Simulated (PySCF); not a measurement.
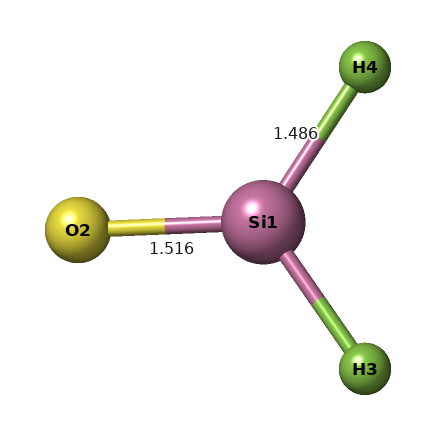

The numbers beside the sticks are distances in Å. Sticks don't show bond order. Computed geometry: PBE0/def2-TZVP optimisation.

Which of the marked bonds are single, double, triple or aromatic?

Si1–O2 double; Si1–H4 single.

Give the structure as SMILES.

O=[SiH2]

Cost: the calculation behind this (4 atoms in its input) took 12 s on 4 threads (processor not recorded).
